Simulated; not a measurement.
Lr⁺ (Z = 103, 102 electrons) in the configuration [Rn] 5f14 7s2. It is put inside a hard spherical wall of varying radius. Computed with the in-house radial solver: scalar-relativistic Kohn-Sham, PBE, spin-unpolarised, spherical densities, point nucleus. Wanted, and plotted below: the pressure on the wall (left axis) and the energy above the free species (right axis).

The pressure grows from 0.0032 GPa at 10 bohr through 2.7 GPa at 6 bohr to 240000 GPa at 1.5 bohr, and the energy above the free species from 0.00240 eV through 0.848 eV to 2043 eV. The pressure is −dE/dV with V = 4πR³/3.

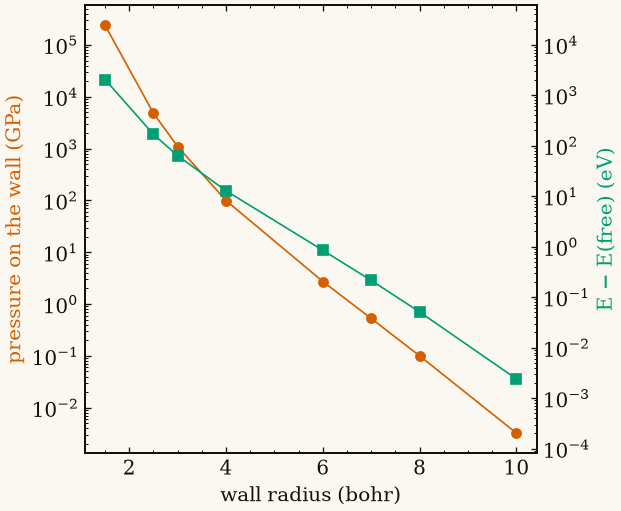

Timing: 10 timed runs behind this needed 0.2 to 0.25 s of wall time each (median 0.23 s), on one thread (processor not recorded).
